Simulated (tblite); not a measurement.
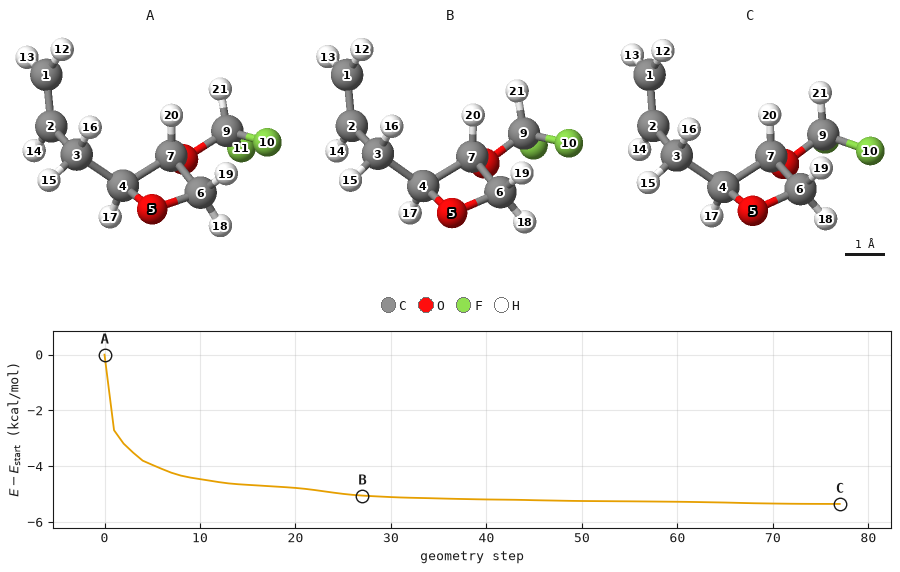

Frames of a relaxation of C7H10F2O2, marked on the history of the run. The picture is a ball-and-stick view, seen from a free direction.

Method: GFN2-xTB geometry optimisation, gas phase (tblite 0.8.0). 

### What happens along the run?

The largest move after the best rigid fit is that of an F atom, 0.48 Å. By element the largest moves are F 0.48 Å, H 0.32 Å, O 0.15 Å, C 0.15 Å. Near-neighbour distances that change, for instance: C–O 1.410 → 1.346 Å, C–O 1.449 → 1.414 Å, C–O 1.460 → 1.434 Å, C–F 1.354 → 1.336 Å. Among the angles between lasting bonds that change: F–C–H 110.7° → 106.5°, C–C–O 110.9° → 114.2°, O–C–F 109.2° → 112.0°. Groups turn about C–O by about 25°. Over 77 geometry steps the energy falls by 5.35 kcal/mol. From step 0 to 27: an F atom moves most (0.22 Å), energy −5.05 kcal/mol. From step 27 to 77: an F atom moves most (0.31 Å), energy −0.30 kcal/mol.

| step | E − E(0), kcal/mol |
| --- | --- |
| 0 | 0.00 |
| 1 | -2.71 |
| 2 | -3.19 |
| 3 | -3.51 |
| 4 | -3.80 |
| 5 | -3.95 |
| 6 | -4.09 |
| 7 | -4.23 |
| 8 | -4.33 |
| 9 | -4.41 |
| 10 | -4.46 |
| 14 | -4.64 |
| 17 | -4.71 |
| 21 | -4.81 |
| 24 | -4.95 |
| 28 | -5.07 |
| 31 | -5.12 |
| 35 | -5.15 |
| 38 | -5.18 |
| 42 | -5.20 |
| 45 | -5.22 |
| 49 | -5.24 |
| 52 | -5.25 |
| 56 | -5.26 |
| 59 | -5.27 |
| 63 | -5.29 |
| 66 | -5.31 |
| 70 | -5.33 |
| 73 | -5.35 |
| 77 | -5.35 |
